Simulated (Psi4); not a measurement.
**Run report: CH₅Si, single-point calculation**

System: CH₅Si, multiplicity 2, SMILES C[SiH2].
Method: M06-2X/6-31G, UKS (Psi4 1.11).

The geometry comes from this level: PBE0-D4/def2-TZVP.

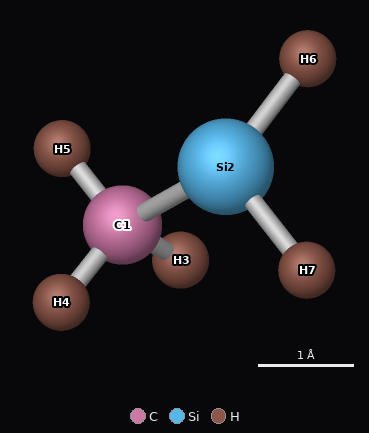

The structure as given in the input (ball-and-stick view, seen at a tilt; atoms are numbered from 1 in the order of the input). Bond lengths as drawn: C–H 1.09 Å, C–Si 1.87 Å and H–Si 1.49 Å.

Input (ch5si.inp)
```
memory 1.6 GB

molecule molecule1 {
  0 2
  C     -0.23168042    -1.51782802     0.17990193
  Si     0.33296974     1.95548859     0.59337400
  H     -0.38701591    -1.99347209    -1.82660927
  H      1.32129651    -2.61405815     0.98171272
  H     -1.97873223    -2.09324963     1.11399355
  H     -1.79807441     3.48919032    -0.42651119
  H      2.74123672     2.77411795    -0.61605072
  units au
  symmetry c1
}

set {
  reference            uks
  puream               true
  scf_type             pk
  dft_radial_points    99
  dft_spherical_points 590
  maxiter              100
}

e_tot, wfn = energy("m06-2x/6-31G", return_wfn=True)
```

Machine: 1 thread of AMD EPYC (Zen 5), 16 GiB of memory available, shared host.

Launched with:
```bash
psi4 -n 1 ch5si.inp ch5si.out
```

What the program printed
```
Psi4 1.11 release

   => Loading Basis Set <=

    Name: 6-31G
    Role: ORBITAL
    Keyword: BASIS

         ---------------------------------------------------------
                                   SCF
                              UKS Reference
                        1 Threads,   1525 MiB Core
         ---------------------------------------------------------

  ==> Geometry <==

    Molecular point group: c1
    Full point group: C1

    Geometry (in Bohr), charge = 0, multiplicity = 2:

       Center              X                  Y                   Z               Mass
    ------------   -----------------  -----------------  -----------------  -----------------
         C           -0.374589954704    -2.318736322577    -0.219513078434    12.000000000000
         SI           0.190060205296     1.154580287423     0.193958991566    27.976926534650
         H           -0.529925444704    -2.794380392577    -2.226024278434     1.007825032230
         H            1.178386975296    -3.414966452577     0.582297711566     1.007825032230
         H           -2.121641764704    -2.894157932577     0.714578541566     1.007825032230
         H           -1.940983944704     2.688282017423    -0.825926198434     1.007825032230
         H            2.598327185296     1.973209647423    -1.015465728434     1.007825032230

  Running in c1 symmetry.

  Rotational constants: A =      2.43780  B =      0.39214  C =      0.37297 [cm^-1]
  Rotational constants: A =  73083.40448  B =  11756.09878  C =  11181.40587 [MHz]
  Nuclear repulsion =   55.683077169544077

  Charge       = 0
  Multiplicity = 2
  Electrons    = 25
  Nalpha       = 13
  Nbeta        = 12

  ==> Algorithm <==

  SCF Algorithm Type is PK.
  DIIS enabled.
  MOM disabled.
  Fractional occupation disabled.
  Guess Type is SAD.
  Energy threshold   = 1.00e-06
  Density threshold  = 1.00e-06
  Integral threshold = 1.00e-12

  ==> Primary Basis <==

  Basis Set: 6-31G
    Blend: 6-31G
    Number of shells: 22
    Number of basis functions: 32
    Number of Cartesian functions: 32
    Spherical Harmonics?: true
    Max angular momentum: 1

  ==> DFT Potential <==

   => LibXC <=

    Version 7.1.2

   => Composite Functional: M06-2X <=

    Deriv               =              1
    GGA                 =           TRUE
    Meta                =           TRUE

    Exchange Hybrid     =           TRUE
    MP2 Hybrid          =          FALSE

   => Exchange Functionals <=

    1.0000   XC_HYB_MGGA_X_M06_2X

   => Exact (HF) Exchange <=

    0.5400               HF

   => Correlation Functionals <=

    1.0000   XC_MGGA_C_M06_2X

   => LibXC Density Thresholds  <==

    XC_MGGA_C_M06_2X:  1.00E-12
    XC_HYB_MGGA_X_M06_2X:  1.00E-15

   => Molecular Quadrature <=

    Radial Scheme          =       TREUTLER
    Pruning Scheme         =           NONE
    Nuclear Scheme         =       TREUTLER

    Blocking Scheme        =         OCTREE
    BS radius alpha        =              1
    Pruning alpha          =              1
    Radial Points          =             99
    Spherical Points       =            590
    Total Points           =         390015
    Total Blocks           =           2787
    Max Points             =            256
    Max Functions          =             32
    Weights Tolerance      =       1.00E-15

  ==> Integral Setup <==

  Using in-core PK algorithm.
   Calculation information:
      Number of atoms:                   7
      Number of AO shells:              22
      Number of primitives:             60
      Number of atomic orbitals:        32
      Number of basis functions:        32

      Integral cutoff                 1.00e-12
      Number of threads:                 1

  Performing in-core PK
  Using 279312 doubles for integral storage.
  We computed 31802 shell quartets total.
  Whereas there are 32131 unique shell quartets.

  ==> DiskJK: Disk-Based J/K Matrices <==

    J tasked:                  Yes
    K tasked:                  Yes
    wK tasked:                  No
    Memory [MiB]:              305
    Schwarz Cutoff:          1E-12

  Cached 100.0% of DFT collocation blocks in 0.819 [GiB].

  Minimum eigenvalue in the overlap matrix is 2.2236496348E-02.
  Reciprocal condition number of the overlap matrix is 4.7739421509E-03.
    Using symmetric orthogonalization.

  ==> Pre-Iterations <==

  SCF Guess: Superposition of Atomic Densities via on-the-fly atomic UHF (no occupation information).

   -------------------------
    Irrep   Nso     Nmo
   -------------------------
     A         32      32
   -------------------------
    Total      32      32
   -------------------------

  ==> Iterations <==

                        Total Energy        Delta E     RMS |[F,P]|

   @UKS iter SAD:  -329.94181577788981   -3.29942e+02   0.00000e+00
   @UKS iter   1:  -330.33068616622154   -3.88870e-01   1.43879e-02 DIIS/ADIIS
   @UKS iter   2:  -330.35167951438206   -2.09933e-02   1.26663e-02 DIIS/ADIIS
   @UKS iter   3:  -330.44459418871071   -9.29147e-02   6.36004e-04 DIIS/ADIIS
   @UKS iter   4:  -330.44492032178090   -3.26133e-04   1.31901e-04 DIIS/ADIIS
   @UKS iter   5:  -330.44494192337839   -2.16016e-05   3.80664e-05 DIIS
   @UKS iter   6:  -330.44494432294044   -2.39956e-06   1.06474e-05 DIIS
   @UKS iter   7:  -330.44494460422038   -2.81280e-07   2.55339e-06 DIIS
   @UKS iter   8:  -330.44494461871540   -1.44950e-08   4.30489e-07 DIIS
  Energy and wave function converged.

  ==> Post-Iterations <==

   Electrons on quadrature grid:
      Nalpha   =   13.0000000679 ; deviation = 6.794e-08
      Nbeta    =   11.9999999360 ; deviation = -6.397e-08
      Ntotal   =   25.0000000040 ; deviation = 3.963e-09

   @Spin Contamination Metric:   2.085204818E-03
   @S^2 Expected:                7.500000000E-01
   @S^2 Observed:                7.520852048E-01
   @S   Expected:                5.000000000E-01
   @S   Observed:                5.000000000E-01

    Orbital Energies [Eh]
    ---------------------

    Alpha Occupied:

       1A    -67.009086     2A    -10.531221     3A     -5.560910
       4A     -3.872488     5A     -3.867170     6A     -3.866696
       7A     -0.795096     8A     -0.587698     9A     -0.479368
      10A     -0.476097    11A     -0.392995    12A     -0.386716
      13A     -0.244655

    Alpha Virtual:

      14A      0.082916    15A      0.124409    16A      0.150579
      17A      0.176008    18A      0.191590    19A      0.195435
      20A      0.264305    21A      0.288123    22A      0.301119
      23A      0.363850    24A      0.635826    25A      0.652204
      26A      0.697249    27A      0.966841    28A      0.979589
      29A      1.026125    30A      1.048977    31A      1.054179
      32A      1.168410

    Beta Occupied:

       1A    -67.003999     2A    -10.531124     3A     -5.557709
       4A     -3.865320     5A     -3.864848     6A     -3.859519
       7A     -0.790960     8A     -0.561301     9A     -0.477088
      10A     -0.468630    11A     -0.385101    12A     -0.378756

    Beta Virtual:

      13A     -0.070077    14A      0.073580    15A      0.114734
      16A      0.147127    17A      0.169018    18A      0.188589
      19A      0.189282    20A      0.253550    21A      0.291777
      22A      0.299323    23A      0.368273    24A      0.636684
      25A      0.650460    26A      0.694727    27A      0.969990
      28A      0.983631    29A      1.027919    30A      1.048892
      31A      1.058105    32A      1.170401

    Final Occupation by Irrep:
              A
    DOCC [    12 ]
    SOCC [     1 ]
    NA   [    13 ]
    NB   [    12 ]

  @UKS Final Energy:  -330.44494461871540

   => Energetics <=

    Nuclear Repulsion Energy =             55.6830771695440774
    One-Electron Energy =                -565.5317061151005191
    Two-Electron Energy =                 192.7962975901137952
    DFT Exchange-Correlation Energy =     -13.3926132632727075
    Empirical Dispersion Energy =           0.0000000000000000
    VV10 Nonlocal Energy =                  0.0000000000000000
    Total Energy =                       -330.4449446187153967

  UHF NO Occupations:
  HONO-2 :   11  A 1.9997500
  HONO-1 :   12  A 1.9994772
  HONO-0 :   13  A 1.0000000
  LUNO+0 :   14  A 0.0005228
  LUNO+1 :   15  A 0.0002500
  LUNO+2 :   16  A 0.0002307
  LUNO+3 :   17  A 0.0000339

Computation Completed

Properties will be evaluated at   0.000000,   0.000000,   0.000000 [a0]

Properties computed using the SCF density matrix

 Multipole Moments:

 ------------------------------------------------------------------------------------
     Multipole            Electronic (a.u.)      Nuclear  (a.u.)        Total (a.u.)
 ------------------------------------------------------------------------------------

 L = 1.  Multiply by 2.5417464519 to convert [e a0] to [Debye]
 Dipole X            :          0.3553843           -0.4025338           -0.0471496
 Dipole Y            :          1.8903802           -2.1903070           -0.2999268
 Dipole Z            :          1.3709620           -1.3721925           -0.0012305
 Magnitude           :                                                    0.3036127

 ------------------------------------------------------------------------------------

	total time  =          8 seconds =       0.13 minutes

    Psi4 run time: 0:00:07.94
```

Summary

```csv
quantity,value
outcome,converged
total energy,−330.444945 hartree
basis functions,32
⟨S²⟩,0.752
dipole moment,0.77 D
wall time,8.7 s
peak memory,1.1 GiB
```
